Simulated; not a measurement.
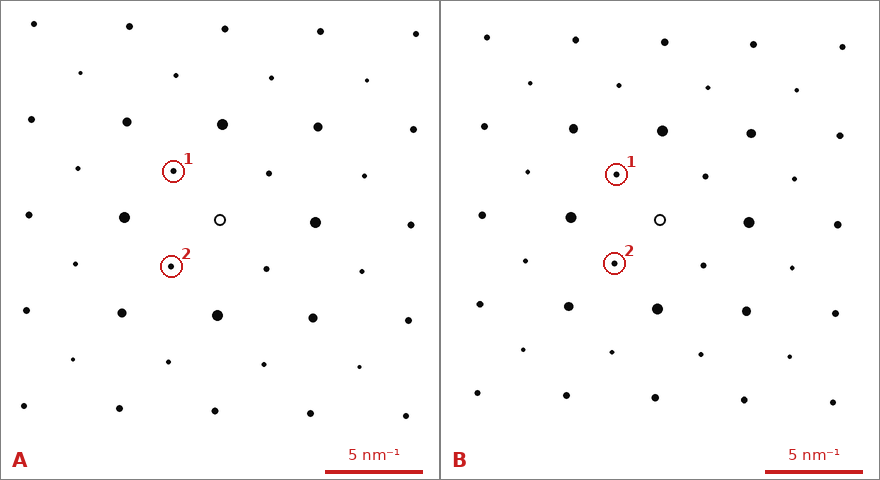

Kinematic electron diffraction patterns (200 kV, B = 0.5 Å², same scale) along [001] of the run's own cell, for the start and the end of one relaxation of CuSb2 with DFT, PAW plane waves, r2scan. k mesh 8×8×4. The start is a generated model structure, and the relaxation ends in the nearest stationary point of its symmetry, not necessarily the ground state. Spot 1 is -1 -1 0 and spot 2 is 1 -1 0 in both.

Start structure:

```
Sb Cu
1.0
     4.03462    0.00000    0.00000
     0.00000    4.03462    0.00000
     0.00000    0.00000    8.14066
Sb Cu
4 2
Direct
  0.00000 0.00000 0.00000
  0.50000 0.50000 0.00000
  0.50000 0.00000 0.62500
  0.00000 0.50000 0.37500
  0.50000 0.00000 0.26000
  0.00000 0.50000 0.74000
```

Which pattern belongs to the start structure, and which to the relaxed one?

A is the start: its cell gives d(1) = 2.853 Å, d(2) = 2.853 Å and an angle of 90.0°. B is the relaxed structure, with d(1) = 3.065 Å (+7.4 %), d(2) = 3.065 Å (+7.4 %) and 90.0°.

What did the relaxation do to the structure and the energy?

The volume changed by +22.9 % to 27.13 Å³ an atom; with the mean shift removed, the atoms moved by up to 1.39 Å relative to the cell; the space group stayed P4/nmm (No. 129); the free energy fell by 230 meV an atom. Relaxed cell: a = 4.334 Å, b = 4.334 Å, c = 8.666 Å, α = 90.00°, β = 90.00°, γ = 90.00°.

The run behind this (6 atoms in its input) took 14 min of wall time on 2 threads (processor not recorded). Command: `dft run input.yaml --threads 2 --pin off --max-ram 2560MiB --backend cpu --events-out ev --progress --plain --runs-dir out`. The program was a development build.
